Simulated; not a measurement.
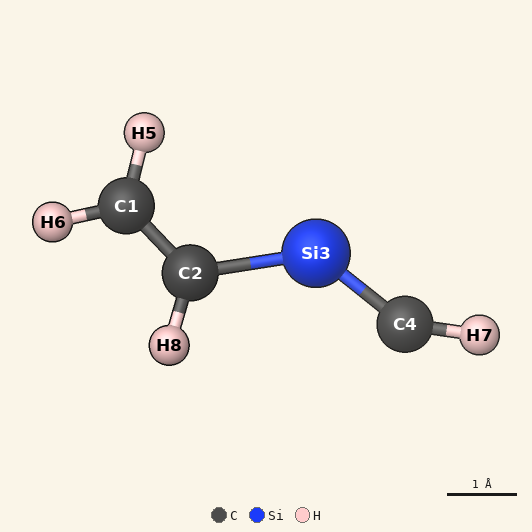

Orthographic view. Distant atoms are faded towards the background colour. The geometry was computed by an optimisation with PBE-D4/def2-SVP. No frequency run is at hand to confirm it as a minimum.

Give the distance matrix in Å.

```
atom    C1    C2   Si3    C4    H5    H6    H7    H8
  C1  0.00                                          
  C2  1.35  0.00                                    
 Si3  2.85  1.86  0.00                              
  C4  4.41  3.22  1.66  0.00                        
  H5  1.10  2.15  3.06  4.71  0.00                  
  H6  1.10  2.14  3.87  5.35  1.88  0.00            
  H7  5.48  4.31  2.66  1.10  5.70  6.44  0.00      
  H8  2.13  1.10  2.54  3.46  3.13  2.47  4.53  0.00
```

Time and hardware: the run behind this (8 atoms in its input) needed 19 s on 2 threads of Arm Neoverse V2. The host was shared with other jobs. The program was a development build.
